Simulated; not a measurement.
## Nudged elastic band, with input and output: BSiNH8O (part 2 of 2)

Continued. System: BSiNH8O. Method: RHF/6-31G*. It belongs to a series of runs on one base structure; here: band between the two ends.

Geometry of the input (Å):
```
B  -0.0091  -0.4038  -0.4224
H  0.2718  -1.1495  0.4681
H  0.8251  0.1780  -1.0378
O  -1.2900  -0.2798  -0.8412
H  -1.9023  -0.7985  -0.3393
N  -0.2264  1.8796  1.3414
H  -0.8543  2.1647  0.6171
Si 1.2117  2.8119  1.6115
H  2.0826  2.0541  2.5310
H  1.8771  3.0144  0.3117
H  0.9822  4.1464  2.2151
H  -0.7448  1.5612  2.1347
```

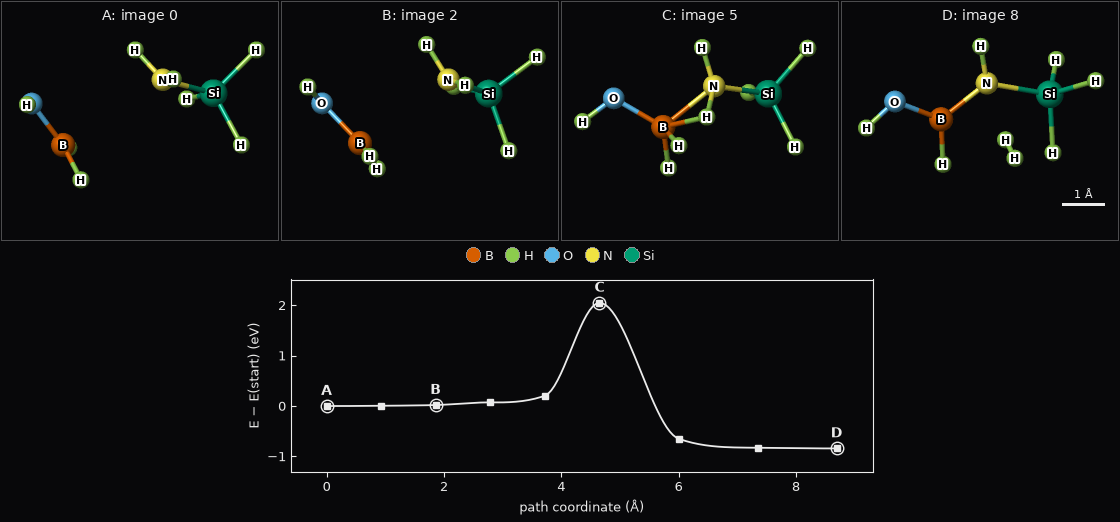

Images of the last band (counted from 0; ball-and-stick, seen at a tilt) above the energy along the path; the line is a cubic interpolation that uses the forces. The highest image is number 5, 2.048 eV above the start and 2.890 eV above the end (the climbing image); the end lies 0.841 eV below the start. The path is 8.70 Å long. The band converged in 25 iterations.

```
Total energy: -12178.00127798 eV, -447.5332924201 hartree
Atom 0 at    -0.191408     0.302996     0.206745 Å, force    -0.038563     0.000479    -0.018045 eV/Å
Atom 1 at    -0.373638    -0.525308     1.354562 Å, force     0.002604    -0.001953    -0.006819 eV/Å
Atom 2 at     0.891978    -0.034743    -0.175131 Å, force    -0.000143     0.001861    -0.002906 eV/Å
Atom 3 at    -1.318271     0.246008    -0.603276 Å, force     0.032118    -0.001179     0.018365 eV/Å
Atom 4 at    -1.294391    -0.475651    -1.213364 Å, force     0.000217     0.000477     0.000902 eV/Å
Atom 5 at    -0.179426     1.627281     1.081700 Å, force    -0.016115    -0.027767    -0.003635 eV/Å
Atom 6 at    -1.077606     2.074136     1.055149 Å, force     0.001089     0.007718     0.002211 eV/Å
Atom 7 at     1.223656     2.659409     1.261214 Å, force     0.013911     0.015602     0.008933 eV/Å
Atom 8 at     2.302824     1.871926     1.878831 Å, force    -0.000332     0.001673    -0.000144 eV/Å
Atom 9 at     1.691796     3.182558    -0.035540 Å, force     0.002293    -0.003770    -0.000019 eV/Å
Atom 10 at     0.863271     3.789350     2.136929 Å, force    -0.000723    -0.000767    -0.004725 eV/Å
Atom 11 at    -0.315186     0.460539     1.642178 Å, force     0.003643     0.007626     0.005883 eV/Å
Dipole moment:     0.012628     0.092511     0.081277 e Å
this run last wrote the band of iteration 25 to [file]
```

The last band as extended XYZ (Å, eV, eV/Å):
```
12
Properties=species:S:1:pos:R:3:forces:R:3 image=0 energy=-12180.04973
B    -0.0091   -0.4038   -0.4224   -0.0278   0.0039  -0.0080
H     0.2718   -1.1495    0.4681   -0.0040   0.0075  -0.0134
H     0.8251    0.1780   -1.0378   -0.0096  -0.0093   0.0093
O    -1.2900   -0.2798   -0.8412    0.0187  -0.0137   0.0186
H    -1.9023   -0.7985   -0.3393    0.0232   0.0105  -0.0065
N    -0.2264    1.8796    1.3414   -0.0014  -0.0014  -0.0076
H    -0.8543    2.1647    0.6171   -0.0010   0.0017  -0.0006
Si    1.2117    2.8119    1.6115    0.0254   0.0070   0.0040
H     2.0826    2.0541    2.5310   -0.0160   0.0150  -0.0167
H     1.8771    3.0144    0.3117   -0.0122  -0.0043   0.0255
H     0.9822    4.1464    2.2151    0.0036  -0.0181  -0.0086
H    -0.7448    1.5612    2.1347    0.0013   0.0012   0.0040
12
Properties=species:S:1:pos:R:3:forces:R:3 image=1 energy=-12180.04456
B     0.0223   -0.4194   -0.2657    0.0044  -0.0044   0.0036
H    -0.0140   -1.1329    0.6923    0.0020  -0.0025  -0.0026
H     1.0486    0.0086   -0.6844   -0.0008   0.0027  -0.0023
O    -1.0945   -0.1866   -0.9932   -0.0081   0.0048  -0.0074
H    -1.8671   -0.6001   -0.6373   -0.0002  -0.0048   0.0063
N    -0.2648    1.8520    1.3806    0.0032   0.0087   0.0072
H    -0.9714    2.1639    0.7453    0.0030  -0.0005  -0.0025
Si    1.1873    2.7969    1.5119   -0.0038  -0.0035  -0.0031
H     2.2106    1.9887    2.1990   -0.0005   0.0009   0.0045
H     1.6221    3.1412    0.1479    0.0025  -0.0002   0.0020
H     1.0319    4.0577    2.2744    0.0000   0.0003  -0.0014
H    -0.6873    1.5082    2.2193   -0.0016  -0.0015  -0.0043
12
Properties=species:S:1:pos:R:3:forces:R:3 image=2 energy=-12180.03033
B     0.0176   -0.3585   -0.1149   -0.0046  -0.0006  -0.0269
H    -0.3334   -1.0620    0.7863    0.0019  -0.0101  -0.0090
H     1.1653   -0.0987   -0.2833   -0.0052  -0.0085  -0.0145
O    -0.8563    0.0023   -1.0879    0.0097  -0.0315   0.0314
H    -1.7362   -0.3040   -0.9254   -0.0079   0.0007  -0.0154
N    -0.2824    1.7574    1.4379    0.0004   0.0082   0.0159
H    -1.0818    2.0931    0.9388    0.0054   0.0129  -0.0013
Si    1.1573    2.7367    1.3948   -0.0109   0.0064   0.0057
H     2.2619    1.9528    1.9735    0.0013   0.0020   0.0055
H     1.4302    3.0770   -0.0108    0.0021   0.0037   0.0056
H     1.0504    3.9995    2.1609    0.0070   0.0075   0.0017
H    -0.5690    1.3828    2.3202    0.0008   0.0092   0.0015
12
Properties=species:S:1:pos:R:3:forces:R:3 image=3 energy=-12179.97831
B    -0.0068    0.0136    0.1605    0.0015   0.0105  -0.0290
H    -0.3505   -0.8808    0.8963   -0.0153   0.0078  -0.0003
H     1.1753    0.0924   -0.0577   -0.0074  -0.0082   0.0122
O    -0.8228    0.3053   -0.9492   -0.0173  -0.0048   0.0130
H    -1.6647   -0.1195   -0.8913    0.0229  -0.0152  -0.0037
N    -0.2572    1.4928    1.2818    0.0088   0.0312  -0.0035
H    -1.0750    1.9197    0.8825   -0.0029  -0.0057   0.0080
Si    1.1607    2.5812    1.2630   -0.0167  -0.0186   0.0022
H     2.2784    1.8591    1.8794    0.0032   0.0006   0.0010
H     1.4198    2.9497   -0.1301    0.0075   0.0058  -0.0008
H     0.8695    3.7936    2.0534   -0.0019   0.0044   0.0036
H    -0.5031    1.1715    2.2013    0.0177  -0.0079  -0.0028
12
Properties=species:S:1:pos:R:3:forces:R:3 image=4 energy=-12179.84470
B    -0.1533    0.1054    0.2444    0.0206  -0.1225   0.0209
H    -0.3163   -0.7467    1.1041    0.0421  -0.1463  -0.1675
H     0.9602    0.0560   -0.2419    0.0438   0.0609  -0.0533
O    -1.2492    0.3112   -0.6552    0.0517   0.0311  -0.0278
H    -1.3376   -0.4264   -1.2406   -0.0343   0.0435  -0.0257
N    -0.2117    1.5243    1.2000   -0.0105  -0.0514   0.0722
H    -1.0575    1.9983    0.9262    0.0103  -0.0604  -0.0741
Si    1.2254    2.6057    1.2638   -0.0101  -0.0395   0.0119
H     2.3107    1.8378    1.8793    0.0053  -0.0214  -0.0002
H     1.5646    3.0658   -0.0848   -0.0839  -0.0693  -0.0294
H     0.8841    3.7628    2.1127    0.0088  -0.0205  -0.0100
H    -0.3957    1.0843    2.0820   -0.0439   0.3957   0.2830
12
Properties=species:S:1:pos:R:3:forces:R:3 image=5 energy=-12178.00128
B    -0.1914    0.3030    0.2067   -0.0386   0.0005  -0.0180
H    -0.3736   -0.5253    1.3546    0.0026  -0.0020  -0.0068
H     0.8920   -0.0347   -0.1751   -0.0001   0.0019  -0.0029
O    -1.3183    0.2460   -0.6033    0.0321  -0.0012   0.0184
H    -1.2944   -0.4757   -1.2134    0.0002   0.0005   0.0009
N    -0.1794    1.6273    1.0817   -0.0161  -0.0278  -0.0036
H    -1.0776    2.0741    1.0551    0.0011   0.0077   0.0022
Si    1.2237    2.6594    1.2612    0.0139   0.0156   0.0089
H     2.3028    1.8719    1.8788   -0.0003   0.0017  -0.0001
H     1.6918    3.1826   -0.0355    0.0023  -0.0038   0.0000
H     0.8633    3.7894    2.1369   -0.0007  -0.0008  -0.0047
H    -0.3152    0.4605    1.6422    0.0036   0.0076   0.0059
12
Properties=species:S:1:pos:R:3:forces:R:3 image=6 energy=-12180.69807
B    -0.1571    0.6601   -0.1201    0.0077   0.1275  -0.1182
H    -0.5071   -0.8502    2.0003   -0.0356  -0.1211   0.2076
H     0.8701    0.0837   -0.3330   -0.0154   0.0535  -0.0793
O    -1.3306    0.2063   -0.6335   -0.0167   0.0003  -0.0093
H    -1.2392   -0.5781   -1.1521    0.0050  -0.0150   0.0153
N    -0.1530    1.8311    0.6781    0.0295   0.0616  -0.1330
H    -1.0532    2.2289    0.8601    0.0053   0.0454  -0.0493
Si    1.2472    2.7303    1.1720    0.0028   0.0277  -0.0243
H     2.2101    1.8764    1.8941   -0.0226  -0.0077  -0.0053
H     1.9443    3.3128    0.0097    0.0773   0.0566   0.0255
H     0.8025    3.8225    2.0584   -0.0143  -0.0056  -0.0025
H    -0.4105   -0.1453    2.1560   -0.0229  -0.2232   0.1728
12
Properties=species:S:1:pos:R:3:forces:R:3 image=7 energy=-12180.87880
B    -0.0970    0.7179   -0.2941    0.0035   0.0023  -0.0022
H    -0.6612   -1.1125    2.8605   -0.0021  -0.0058   0.0143
H     0.9177    0.1051   -0.4523    0.0011   0.0015  -0.0023
O    -1.2749    0.2516   -0.7902    0.0039  -0.0018  -0.0035
H    -1.1918   -0.5758   -1.2390   -0.0041   0.0024  -0.0017
N    -0.0869    1.9400    0.4182   -0.0006   0.0049  -0.0036
H    -0.9805    2.3867    0.4925    0.0007   0.0013  -0.0061
Si    1.2763    2.7846    1.0874    0.0002  -0.0003  -0.0019
H     2.2652    1.8132    1.5861    0.0014  -0.0014  -0.0054
H     1.9503    3.6621    0.1082   -0.0001   0.0058   0.0019
H     0.7976    3.6311    2.1972   -0.0001  -0.0026   0.0025
H    -0.6912   -0.4257    2.6157   -0.0038  -0.0064   0.0079
12
Properties=species:S:1:pos:R:3:forces:R:3 image=8 energy=-12180.89103
B    -0.0007    0.7025   -0.3977   -0.0007   0.0107  -0.0032
H    -0.9717   -0.9119    3.3895   -0.0026   0.0103  -0.0111
H     1.0247    0.1109   -0.5596   -0.0033   0.0004   0.0026
O    -1.1689    0.2221   -0.9057    0.0042  -0.0089  -0.0007
H    -1.0683   -0.5937   -1.3718   -0.0011   0.0053   0.0030
N    -0.0225    1.9170    0.3282   -0.0080  -0.0154  -0.0089
H    -0.9314    2.3342    0.3978    0.0069   0.0021   0.0031
Si    1.3032    2.7718    1.0542    0.0114   0.0074   0.0062
H     2.4942    1.9079    1.0004   -0.0098   0.0097  -0.0005
H     1.5951    4.0400    0.3533   -0.0028  -0.0104   0.0080
H     0.9946    3.1086    2.4589    0.0042  -0.0021  -0.0096
H    -1.0246   -0.4308    2.8424    0.0016  -0.0090   0.0112
```

Key numbers:

| quantity | value |
| --- | --- |
| outcome | converged |
| highest image above the start | 2.049 eV |
| highest image above the end | 2.890 eV |
| wall time | 3.5 min |
| peak memory | 0.15 GiB |

Whether the highest image is a saddle point, and of what order, was not checked.

Hardware: one thread of Arm Neoverse V2. The host was shared with other jobs. The program was a development build.
